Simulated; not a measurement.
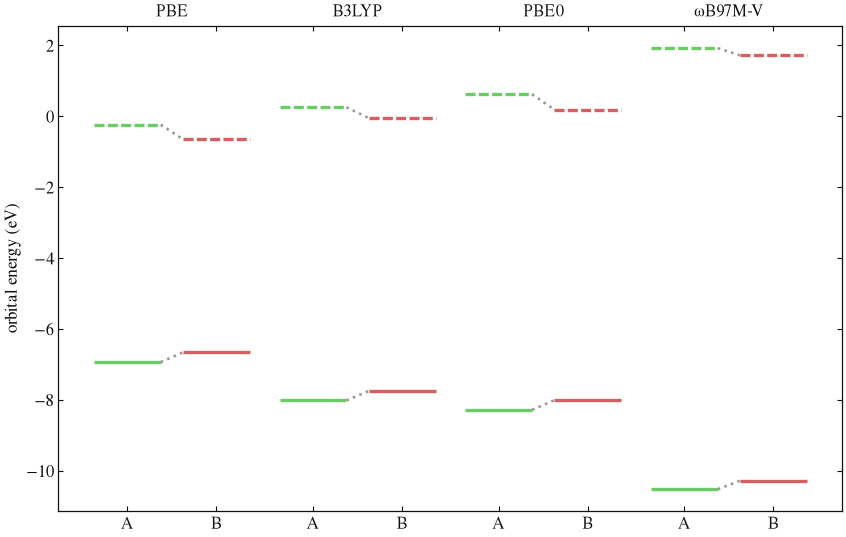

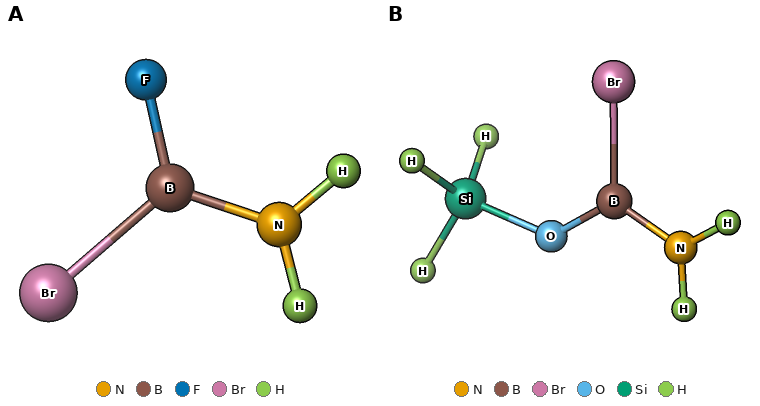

One change: A, BNH₂BrF (SMILES NB(F)Br), becomes B, BSiNH₅OBr (SMILES NB(Br)O[SiH3]). F on B is replaced by SiH₃O (bound through O). HOMO (solid) and LUMO (dashed) computed in def2-TZVPP at PBE0-D4/def2-TZVP geometries, both minima by their frequencies, gas phase. Empty levels above zero depend strongly on the basis.

### What does the change do to HOMO and LUMO?

PBE: the HOMO rises by 0.28 eV, the LUMO falls by 0.42 eV, and the separation goes from 6.70 to 6.01 eV. B3LYP: the HOMO rises by 0.27 eV, the LUMO falls by 0.31 eV, and the separation goes from 8.28 to 7.70 eV. PBE0: the HOMO rises by 0.27 eV, the LUMO falls by 0.43 eV, and the separation goes from 8.90 to 8.20 eV. ωB97M-V: the HOMO rises by 0.24 eV, the LUMO falls by 0.20 eV, and the separation goes from 12.45 to 12.00 eV.

### Do the functionals agree on the effect?

They agree on the direction for both levels; the HOMO shift lies between 0.24 and 0.28 eV and the LUMO shift between −0.43 and −0.20 eV, while the separations themselves differ by up to 6.0 eV between functionals.

Caveats: one conformer of each flexible molecule.
